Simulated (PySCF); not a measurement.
# Ways to converge the SCF of Hg, part 4 of 4

PySCF 2.14.0; each run moves one setting of the base script, with the edits that it forces.

## Step 6: Initial guess core

Run 4 changes initial guess: minao → core.

Input file input.py:

```python
from pyscf import gto, scf, mcscf

mol = gto.M(
    atom='Hg 0 0 0',
    basis='jorge-tzp-dkh',
    charge=0,
    spin=0,
    verbose=4,
)
mf = scf.RHF(mol)
mf = mf.sfx2c1e()
mf.init_guess = 'core'
mf.kernel()
mc = mcscf.CASCI(mf, 4, 6)
mc.kernel()
mc.analyze()
mf.dip_moment()
print('orbital energies (hartree):', mf.mo_energy[..., max(0, mol.nelec[1]-3):mol.nelec[0]+3].round(4))
```

Command:

```console
$ python input.py
```

The program printed:

```text
[lines on the frontier levels of each cycle are left out]
[... 21 set-up lines left out, the same as in an earlier log ...]
initial guess = core
[... 17 set-up lines left out, the same as in an earlier log ...]
init E= -19591.0592048916
cycle= 1 E= -19601.1855071862  delta_E= -10.1  |g|= 1.11  |ddm|= 0.768
cycle= 2 E= -19601.2024089223  delta_E= -0.0169  |g|= 0.812  |ddm|= 1.29
cycle= 3 E= -19601.2281685004  delta_E= -0.0258  |g|= 0.0315  |ddm|= 0.425
cycle= 4 E= -19601.2282954564  delta_E= -0.000127  |g|= 0.00414  |ddm|= 0.0995
cycle= 5 E= -19601.2283066045  delta_E= -1.11e-05  |g|= 0.00138  |ddm|= 0.032
cycle= 6 E= -19601.2283072135  delta_E= -6.09e-07  |g|= 7.27e-05  |ddm|= 0.00953
cycle= 7 E= -19601.2283072147  delta_E= -1.15e-09  |g|= 2.5e-06  |ddm|= 0.000344
cycle= 8 E= -19601.2283072147  delta_E= -7.28e-12  |g|= 1.01e-07  |ddm|= 1.6e-05
Extra cycle  E= -19601.2283072147  delta_E= 3.64e-12  |g|= 4.61e-08  |ddm|= 2.54e-07
converged SCF energy = -19601.2283072147

******** <class 'pyscf.mcscf.casci.CASCI'> ********
CAS (3e+3e, 4o), ncore = 37, nvir = 41
natorb = False
canonicalization = True
sorting_mo_energy = False
******** <class 'pyscf.fci.direct_spin1.FCISolver'> ********
max. cycles = 200
conv_tol = 1e-08
davidson only = False
linear dependence = 1e-12
level shift = 0.001
max iter space = 12
nroots = 1
pspace_size = 400
spin = None
Density matrix diagonal elements [1.99997853 1.99997852 1.99643931 0.00360364]
CASCI converged
CASCI E = -19601.2294252412  E(CI) = -10.0650638265688  S^2 = 0.0000000
Natural occ [1.99997853 1.99997852 1.99647789 0.00356506]
Natural orbital (expansion on meta-Lowdin AOs) in CAS space
               #1        #2        #3        #4
0 Hg 1s          0.00000  -0.00000   0.00000   0.00000
0 Hg 2s          0.00000  -0.00000   0.00004   0.00003
0 Hg 3s          0.00000  -0.00000   0.00026   0.00019
0 Hg 4s          0.00000  -0.00000   0.00215   0.00174
0 Hg 5s         -0.00000   0.00001  -0.01183  -0.01032
0 Hg 6s         -0.00037   0.00078  -0.99496  -0.09467
0 Hg 7s          0.00004  -0.00009   0.08231  -0.69080
0 Hg 8s         -0.00001   0.00003  -0.01570   0.43319
0 Hg 9s          0.00003  -0.00006   0.05369  -0.57102
0 Hg 2px        -0.00000  -0.00000   0.00000  -0.00000
0 Hg 2py        -0.00000  -0.00000  -0.00000   0.00000
0 Hg 2pz         0.00000  -0.00000  -0.00000   0.00000
0 Hg 3px        -0.00000  -0.00000  -0.00000   0.00000
0 Hg 3py         0.00000  -0.00000   0.00000   0.00000
0 Hg 3pz        -0.00000   0.00000  -0.00000  -0.00000
0 Hg 4px         0.00000   0.00000   0.00000   0.00000
0 Hg 4py        -0.00000  -0.00000  -0.00000   0.00000
0 Hg 4pz         0.00000   0.00000   0.00000   0.00000
0 Hg 5px         0.00000  -0.00000  -0.00000  -0.00000
0 Hg 5py        -0.00000  -0.00000   0.00000  -0.00000
0 Hg 5pz        -0.00000  -0.00000  -0.00000  -0.00000
0 Hg 6px         0.00000  -0.00000  -0.00000  -0.00000
0 Hg 6py        -0.00000   0.00000  -0.00000  -0.00000
0 Hg 6pz         0.00000  -0.00000   0.00000   0.00000
0 Hg 7px        -0.00000  -0.00000  -0.00000  -0.00000
0 Hg 7py         0.00000   0.00000  -0.00000  -0.00000
0 Hg 7pz         0.00000  -0.00000   0.00000   0.00000
0 Hg 3dxy       -0.00035  -0.00034  -0.00000   0.00000
0 Hg 3dyz       -0.00059  -0.00007   0.00000  -0.00000
0 Hg 3dz^2       0.00034  -0.00031  -0.00000   0.00000
0 Hg 3dxz       -0.00025   0.00007   0.00000  -0.00000
0 Hg 3dx2-y2     0.00006  -0.00065  -0.00000   0.00000
0 Hg 4dxy       -0.00100  -0.00098  -0.00000   0.00000
0 Hg 4dyz       -0.00168  -0.00021   0.00000  -0.00000
0 Hg 4dz^2       0.00098  -0.00089  -0.00000   0.00000
0 Hg 4dxz       -0.00073   0.00020   0.00000  -0.00000
0 Hg 4dx2-y2     0.00017  -0.00187  -0.00000   0.00000
0 Hg 5dxy        0.43384   0.42591   0.00017  -0.00001
0 Hg 5dyz        0.72581   0.09081  -0.00020   0.00001
0 Hg 5dz^2      -0.42543   0.38662   0.00046  -0.00002
0 Hg 5dxz        0.31395  -0.08802  -0.00019   0.00001
0 Hg 5dx2-y2    -0.07248   0.80805   0.00066  -0.00003
0 Hg 6dxy        0.00563   0.00553   0.00000  -0.00000
0 Hg 6dyz        0.00942   0.00118  -0.00000   0.00000
0 Hg 6dz^2      -0.00552   0.00502   0.00001  -0.00000
0 Hg 6dxz        0.00407  -0.00114  -0.00000   0.00000
0 Hg 6dx2-y2    -0.00094   0.01048   0.00001  -0.00000
0 Hg 7dxy       -0.00121  -0.00119  -0.00000   0.00000
0 Hg 7dyz       -0.00203  -0.00025   0.00000  -0.00000
0 Hg 7dz^2       0.00119  -0.00108  -0.00000   0.00000
0 Hg 7dxz       -0.00088   0.00025   0.00000  -0.00000
0 Hg 7dx2-y2     0.00020  -0.00226  -0.00000   0.00000
0 Hg 4f-3       -0.00000   0.00000   0.00000   0.00000
0 Hg 4f-2       -0.00000  -0.00000   0.00000   0.00000
0 Hg 4f-1        0.00000   0.00000   0.00000   0.00000
0 Hg 4f+0        0.00000   0.00000   0.00000   0.00000
0 Hg 4f+1        0.00000   0.00000   0.00000   0.00000
0 Hg 4f+2       -0.00000   0.00000  -0.00000  -0.00000
0 Hg 4f+3       -0.00000  -0.00000  -0.00000  -0.00000
0 Hg 5f-3       -0.00000   0.00000   0.00000   0.00000
0 Hg 5f-2        0.00000  -0.00000  -0.00000  -0.00000
0 Hg 5f-1        0.00000  -0.00000   0.00000   0.00000
0 Hg 5f+0       -0.00000   0.00000  -0.00000  -0.00000
0 Hg 5f+1        0.00000  -0.00000   0.00000   0.00000
0 Hg 5f+2        0.00000  -0.00000  -0.00000  -0.00000
0 Hg 5f+3       -0.00000   0.00000  -0.00000  -0.00000
0 Hg 6f-3        0.00000  -0.00000   0.00000   0.00000
0 Hg 6f-2       -0.00000   0.00000  -0.00000  -0.00000
0 Hg 6f-1       -0.00000   0.00000   0.00000   0.00000
0 Hg 6f+0        0.00000  -0.00000  -0.00000  -0.00000
0 Hg 6f+1        0.00000   0.00000   0.00000   0.00000
0 Hg 6f+2        0.00000  -0.00000  -0.00000  -0.00000
0 Hg 6f+3        0.00000  -0.00000  -0.00000  -0.00000
0 Hg 5g-4       -0.00000   0.00000  -0.00000  -0.00000
0 Hg 5g-3        0.00000  -0.00000  -0.00000  -0.00000
0 Hg 5g-2       -0.00000   0.00000   0.00000   0.00000
0 Hg 5g-1        0.00000  -0.00000  -0.00000  -0.00000
0 Hg 5g+0        0.00000   0.00000   0.00000   0.00000
0 Hg 5g+1        0.00000  -0.00000  -0.00000  -0.00000
0 Hg 5g+2       -0.00000  -0.00000  -0.00000  -0.00000
0 Hg 5g+3       -0.00000  -0.00000   0.00000   0.00000
0 Hg 5g+4       -0.00000  -0.00000   0.00000   0.00000
<mo_coeff-mcscf|mo_coeff-hf>  1      1        1.00000000
<mo_coeff-mcscf|mo_coeff-hf>  2      2        1.00000000
<mo_coeff-mcscf|mo_coeff-hf>  3      3       -0.56099963
<mo_coeff-mcscf|mo_coeff-hf>  3      4       -0.49724957
<mo_coeff-mcscf|mo_coeff-hf>  3      5        0.66183251
<mo_coeff-mcscf|mo_coeff-hf>  4      4        0.81179289
<mo_coeff-mcscf|mo_coeff-hf>  4      5        0.58308690
<mo_coeff-mcscf|mo_coeff-hf>  5      3        0.82721064
<mo_coeff-mcscf|mo_coeff-hf>  5      5        0.47115538
[... 159 lines left out ...]
pop of  0 Hg 3px          1.99999
pop of  0 Hg 3py          1.99999
pop of  0 Hg 3pz          1.99999
pop of  0 Hg 4px          1.99987
pop of  0 Hg 4py          1.99987
pop of  0 Hg 4pz          1.99987
pop of  0 Hg 5px          1.99930
pop of  0 Hg 5py          1.99930
pop of  0 Hg 5pz          1.99930
pop of  0 Hg 6px          0.00007
pop of  0 Hg 6py          0.00007
pop of  0 Hg 6pz          0.00007
pop of  0 Hg 7px          0.00077
pop of  0 Hg 7py          0.00077
pop of  0 Hg 7pz          0.00077
pop of  0 Hg 3dxy         2.00000
pop of  0 Hg 3dyz         2.00000
pop of  0 Hg 3dz^2        2.00000
pop of  0 Hg 3dxz         2.00000
pop of  0 Hg 3dx2-y2      2.00000
pop of  0 Hg 4dxy         1.99999
pop of  0 Hg 4dyz         1.99999
pop of  0 Hg 4dz^2        1.99999
pop of  0 Hg 4dxz         1.99999
pop of  0 Hg 4dx2-y2      1.99999
pop of  0 Hg 5dxy         1.99964
pop of  0 Hg 5dyz         1.99964
pop of  0 Hg 5dz^2        1.99964
pop of  0 Hg 5dxz         1.99965
pop of  0 Hg 5dx2-y2      1.99963
pop of  0 Hg 6dxy         0.00035
pop of  0 Hg 6dyz         0.00035
pop of  0 Hg 6dz^2        0.00035
pop of  0 Hg 6dxz         0.00035
pop of  0 Hg 6dx2-y2      0.00035
pop of  0 Hg 7dxy         0.00002
pop of  0 Hg 7dyz         0.00002
pop of  0 Hg 7dz^2        0.00002
pop of  0 Hg 7dxz         0.00002
pop of  0 Hg 7dx2-y2      0.00002
pop of  0 Hg 4f-3         1.99978
pop of  0 Hg 4f-2         1.99978
pop of  0 Hg 4f-1         1.99978
pop of  0 Hg 4f+0         1.99978
pop of  0 Hg 4f+1         1.99978
pop of  0 Hg 4f+2         1.99978
pop of  0 Hg 4f+3         1.99978
pop of  0 Hg 5f-3         0.00002
pop of  0 Hg 5f-2         0.00002
pop of  0 Hg 5f-1         0.00002
pop of  0 Hg 5f+0         0.00002
pop of  0 Hg 5f+1         0.00002
pop of  0 Hg 5f+2         0.00002
pop of  0 Hg 5f+3         0.00002
pop of  0 Hg 6f-3         0.00020
pop of  0 Hg 6f-2         0.00020
pop of  0 Hg 6f-1         0.00020
pop of  0 Hg 6f+0         0.00020
pop of  0 Hg 6f+1         0.00020
pop of  0 Hg 6f+2         0.00020
pop of  0 Hg 6f+3         0.00020
pop of  0 Hg 5g-4         0.00000
pop of  0 Hg 5g-3         0.00000
pop of  0 Hg 5g-2         0.00000
pop of  0 Hg 5g-1         0.00000
pop of  0 Hg 5g+0         0.00000
pop of  0 Hg 5g+1         0.00000
pop of  0 Hg 5g+2         0.00000
pop of  0 Hg 5g+3         0.00000
pop of  0 Hg 5g+4         0.00000
 ** Mulliken atomic charges  **
charge of    0Hg =      0.00000
Mulliken spin population analysis on meta-Lowdin AOs:
 ** Mulliken pop on meta-lowdin orthogonal AOs  **
 ** Mulliken pop  **
pop of  0 Hg 1s           0.00000
pop of  0 Hg 2s           0.00000
pop of  0 Hg 3s           0.00000
pop of  0 Hg 4s           0.00000
pop of  0 Hg 5s           0.00000
pop of  0 Hg 6s           0.00000
pop of  0 Hg 7s          -0.00000
pop of  0 Hg 8s          -0.00000
pop of  0 Hg 9s          -0.00000
pop of  0 Hg 2px          0.00000
pop of  0 Hg 2py          0.00000
pop of  0 Hg 2pz         -0.00000
pop of  0 Hg 3px         -0.00000
pop of  0 Hg 3py         -0.00000
pop of  0 Hg 3pz          0.00000
pop of  0 Hg 4px          0.00000
pop of  0 Hg 4py         -0.00000
pop of  0 Hg 4pz         -0.00000
pop of  0 Hg 5px          0.00000
pop of  0 Hg 5py         -0.00000
pop of  0 Hg 5pz         -0.00000
pop of  0 Hg 6px          0.00000
pop of  0 Hg 6py          0.00000
pop of  0 Hg 6pz          0.00000
pop of  0 Hg 7px         -0.00000
pop of  0 Hg 7py          0.00000
pop of  0 Hg 7pz         -0.00000
pop of  0 Hg 3dxy         0.00000
pop of  0 Hg 3dyz         0.00000
pop of  0 Hg 3dz^2       -0.00000
pop of  0 Hg 3dxz        -0.00000
pop of  0 Hg 3dx2-y2     -0.00000
pop of  0 Hg 4dxy         0.00000
pop of  0 Hg 4dyz         0.00000
pop of  0 Hg 4dz^2       -0.00000
pop of  0 Hg 4dxz         0.00000
pop of  0 Hg 4dx2-y2     -0.00000
pop of  0 Hg 5dxy        -0.00000
pop of  0 Hg 5dyz        -0.00000
pop of  0 Hg 5dz^2        0.00000
pop of  0 Hg 5dxz        -0.00000
pop of  0 Hg 5dx2-y2      0.00000
pop of  0 Hg 6dxy         0.00000
pop of  0 Hg 6dyz         0.00000
pop of  0 Hg 6dz^2        0.00000
pop of  0 Hg 6dxz        -0.00000
pop of  0 Hg 6dx2-y2     -0.00000
pop of  0 Hg 7dxy        -0.00000
pop of  0 Hg 7dyz         0.00000
pop of  0 Hg 7dz^2       -0.00000
pop of  0 Hg 7dxz         0.00000
pop of  0 Hg 7dx2-y2     -0.00000
pop of  0 Hg 4f-3         0.00000
pop of  0 Hg 4f-2        -0.00000
pop of  0 Hg 4f-1         0.00000
pop of  0 Hg 4f+0        -0.00000
pop of  0 Hg 4f+1         0.00000
pop of  0 Hg 4f+2         0.00000
pop of  0 Hg 4f+3        -0.00000
pop of  0 Hg 5f-3        -0.00000
pop of  0 Hg 5f-2         0.00000
pop of  0 Hg 5f-1         0.00000
pop of  0 Hg 5f+0         0.00000
pop of  0 Hg 5f+1        -0.00000
pop of  0 Hg 5f+2         0.00000
pop of  0 Hg 5f+3         0.00000
pop of  0 Hg 6f-3        -0.00000
pop of  0 Hg 6f-2         0.00000
pop of  0 Hg 6f-1         0.00000
pop of  0 Hg 6f+0        -0.00000
pop of  0 Hg 6f+1        -0.00000
pop of  0 Hg 6f+2        -0.00000
pop of  0 Hg 6f+3        -0.00000
pop of  0 Hg 5g-4         0.00000
pop of  0 Hg 5g-3        -0.00000
pop of  0 Hg 5g-2         0.00000
pop of  0 Hg 5g-1         0.00000
pop of  0 Hg 5g+0        -0.00000
pop of  0 Hg 5g+1        -0.00000
pop of  0 Hg 5g+2        -0.00000
pop of  0 Hg 5g+3        -0.00000
pop of  0 Hg 5g+4         0.00000
 ** Mulliken atomic charges  **
charge of    0Hg =     80.00000
spop of 0 Hg 1s         0.00000
spop of 0 Hg 2s         0.00000
spop of 0 Hg 3s         0.00000
spop of 0 Hg 4s         0.00000
spop of 0 Hg 5s         0.00000
spop of 0 Hg 6s         0.00000
spop of 0 Hg 7s        -0.00000
spop of 0 Hg 8s        -0.00000
spop of 0 Hg 9s        -0.00000
spop of 0 Hg 2px        0.00000
spop of 0 Hg 2py        0.00000
spop of 0 Hg 2pz       -0.00000
spop of 0 Hg 3px       -0.00000
spop of 0 Hg 3py       -0.00000
spop of 0 Hg 3pz        0.00000
spop of 0 Hg 4px        0.00000
spop of 0 Hg 4py       -0.00000
spop of 0 Hg 4pz       -0.00000
spop of 0 Hg 5px        0.00000
spop of 0 Hg 5py       -0.00000
spop of 0 Hg 5pz       -0.00000
spop of 0 Hg 6px        0.00000
spop of 0 Hg 6py        0.00000
spop of 0 Hg 6pz        0.00000
spop of 0 Hg 7px       -0.00000
spop of 0 Hg 7py        0.00000
spop of 0 Hg 7pz       -0.00000
spop of 0 Hg 3dxy       0.00000
spop of 0 Hg 3dyz       0.00000
spop of 0 Hg 3dz^2     -0.00000
spop of 0 Hg 3dxz      -0.00000
spop of 0 Hg 3dx2-y2   -0.00000
spop of 0 Hg 4dxy       0.00000
spop of 0 Hg 4dyz       0.00000
spop of 0 Hg 4dz^2     -0.00000
spop of 0 Hg 4dxz       0.00000
spop of 0 Hg 4dx2-y2   -0.00000
spop of 0 Hg 5dxy      -0.00000
spop of 0 Hg 5dyz      -0.00000
spop of 0 Hg 5dz^2      0.00000
spop of 0 Hg 5dxz      -0.00000
spop of 0 Hg 5dx2-y2    0.00000
spop of 0 Hg 6dxy       0.00000
spop of 0 Hg 6dyz       0.00000
spop of 0 Hg 6dz^2      0.00000
spop of 0 Hg 6dxz      -0.00000
spop of 0 Hg 6dx2-y2   -0.00000
spop of 0 Hg 7dxy      -0.00000
spop of 0 Hg 7dyz       0.00000
spop of 0 Hg 7dz^2     -0.00000
spop of 0 Hg 7dxz       0.00000
spop of 0 Hg 7dx2-y2   -0.00000
spop of 0 Hg 4f-3       0.00000
spop of 0 Hg 4f-2      -0.00000
spop of 0 Hg 4f-1       0.00000
spop of 0 Hg 4f+0      -0.00000
spop of 0 Hg 4f+1       0.00000
spop of 0 Hg 4f+2       0.00000
spop of 0 Hg 4f+3      -0.00000
spop of 0 Hg 5f-3      -0.00000
spop of 0 Hg 5f-2       0.00000
spop of 0 Hg 5f-1       0.00000
spop of 0 Hg 5f+0       0.00000
spop of 0 Hg 5f+1      -0.00000
spop of 0 Hg 5f+2       0.00000
spop of 0 Hg 5f+3       0.00000
spop of 0 Hg 6f-3      -0.00000
spop of 0 Hg 6f-2       0.00000
spop of 0 Hg 6f-1       0.00000
spop of 0 Hg 6f+0      -0.00000
spop of 0 Hg 6f+1      -0.00000
spop of 0 Hg 6f+2      -0.00000
spop of 0 Hg 6f+3      -0.00000
spop of 0 Hg 5g-4       0.00000
spop of 0 Hg 5g-3      -0.00000
spop of 0 Hg 5g-2       0.00000
spop of 0 Hg 5g-1       0.00000
spop of 0 Hg 5g+0      -0.00000
spop of 0 Hg 5g+1      -0.00000
spop of 0 Hg 5g+2      -0.00000
spop of 0 Hg 5g+3      -0.00000
spop of 0 Hg 5g+4       0.00000
Mulliken atomic spins:
spin of  0Hg =      0.00000
Dipole moment(X, Y, Z, Debye):  0.00000, -0.00000,  0.00000
orbital energies (hartree): [-0.6157 -0.6157 -0.2972  0.1737  0.2283  0.2283]
```

Run time: 2.8 s. Hardware: 1 thread, shared host.

Result: E(SCF) = -19601.228307 Eh (no change), 8 cycles, E(CAS) − E(SCF) = -0.00112 Eh.

Natural occupations of the active orbitals: 2.00, 2.00, 2.00, 0.00. All lie within 0.1 of a whole number.

## Step 7: All runs together

What follows sums up all 4 parts.

```
                                run  E(SCF) (hartree)  from base (eV)  cycles  gap (eV)                after the SCF
                               base     -19601.228307               0       8     12.81  CASCI correlation -0.030 eV
                      cycle limit 8     -19601.228307          0.0000       8     12.81  CASCI correlation -0.030 eV
convergence threshold 1e-11 hartree     -19601.228307          0.0000       8     12.81  CASCI correlation -0.030 eV
                       DIIS space 4     -19601.228307          0.0000       8     12.81  CASCI correlation -0.030 eV
                 initial guess core     -19601.228307          0.0000       8     12.81  CASCI correlation -0.030 eV
```

Wall time on 1 thread, shared host, start-up included: base 2.8 s; cycle limit 8 2.8 s; convergence threshold 1e-11 hartree 2.9 s; DIIS space 4 3 s; initial guess core 2.8 s.

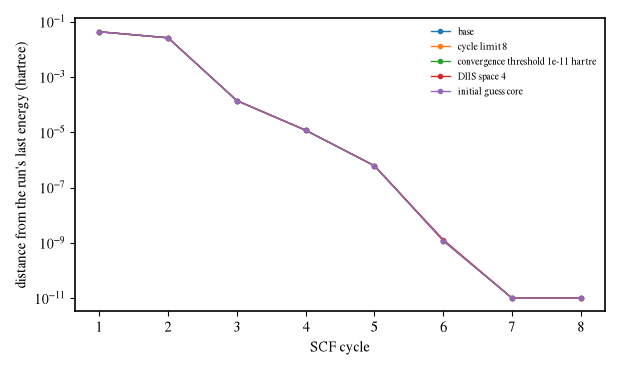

Convergence of the SCF energy, run by run.

What this shows: No change of the SCF energy comes from cycle limit 8 or convergence threshold 1e-11 hartree or DIIS space 4 or initial guess core. PySCF falls back to minao for a guess that it doesn't know or can't read, so that run repeats the base. With cycle limit 8, DIIS space 4, initial guess core the path hardly changes: 8 cycles against 8.
